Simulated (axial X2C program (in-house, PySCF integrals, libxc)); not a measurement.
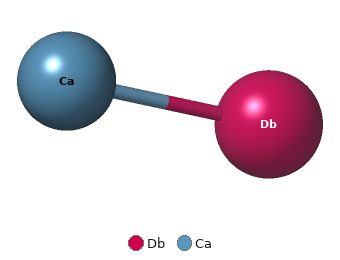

*The molecule at the reference distance of 3.057 Å.*

Run report: DbCa, relativistic diatomic calculation

- system: DbCa, single determinant with Ω = 1/2. The distance is the PBE0 minimum at charge 0.
- method: expectation values, HF and Kohn-Sham, two-component X2C with atomic mean-field Coulomb and Gaunt terms, Db dyall-cv3z, Ca dyall-cv3z (cores contracted) (axial X2C program (in-house, PySCF integrals, libxc))

## Results in brief

- outcome: converged; the levels of theory disagree widely
- hardware: 1 thread of Intel Xeon (Granite Rapids), 64 GiB of memory available, shared host
- wall time: 12 s
- peak memory: 0.8 GiB

## Input
```
{"zs": [105, 20], "q": 0, "bas": ["dyall-cv3z", "dyall-cv3z"], "r0": 3.2, "levels": ["PBE0", "HF", "LDA", "PBE", "BHandHLYP"], "nst": 2}
```

The line is the task of a batch: nuclear charges, charge, bases, the levels to run, a first guess of the distance and further settings. This report covers the levels named above. The log is that of the reference distance, started from orbitals converged before.

Launched within a batch (the task file carries these settings):
```bash
python <driver script> task.json out
```

## Log
```
two-component X2C + atomic mean field  PBE0
basis functions 327  fitting functions 1296  grid points 5807
iter        total energy     max residual
   1     -40323.340321067     1.56e-05
   2     -40323.340321083     1.34e-05
   3     -40323.340321089     2.94e-05
   4     -40323.340321100     8.69e-06
   5     -40323.340321101     1.08e-05
   6     -40323.340321103     4.57e-06
converged
one-electron -55123.05226583  Coulomb 15152.51985416  exact exchange -163.50636367  xc functional -503.44478958  nuclear repulsion 363.51722046  atomic mean-field constant -49.37397664
```

## Expectation values by level of theory

```csv
quantity,PBE0,HF,LDA,PBE,BHandHLYP
effective field for an electron dipole moment (GV/cm),−32.4,865,−66.7,−61.6,55.2
field gradient at the first nucleus (a.u.),−1.96,−0.326,−3.25,−3.15,−0.141
field gradient at the second nucleus (a.u.),−0.330,−0.585,−0.318,−0.317,−0.322
"A∥/gI, first nucleus (MHz)",2130,2930,2750,2180,708
"A∥/gI, second nucleus (MHz)",1150,1290,1270,1150,1040
```

Each column comes from one determinant, in a basis with contracted cores. The levels disagree widely: the effective field runs from −66.7 to 865 GV/cm, A∥/gI at the first nucleus runs from 708 to 2930 MHz and the field gradient at the first nucleus runs from −3.25 to −0.141 a.u. They may not all have settled in the same state, and these values aren't reliable properties of the molecule.

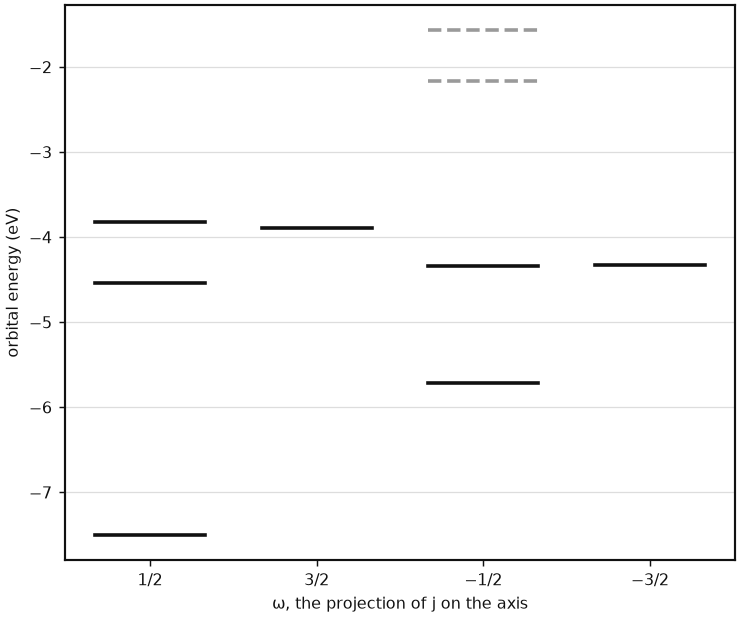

*Orbital energies (PBE0) near the frontier at 3.06 Å, filled (solid) and empty (dashed).*

The highest filled spinor (1/2; 41 % Db d, 28 % Ca s) lies at −3.82 eV, the lowest empty one (−1/2; 47 % Ca s, 26 % Db p) at −2.17 eV.
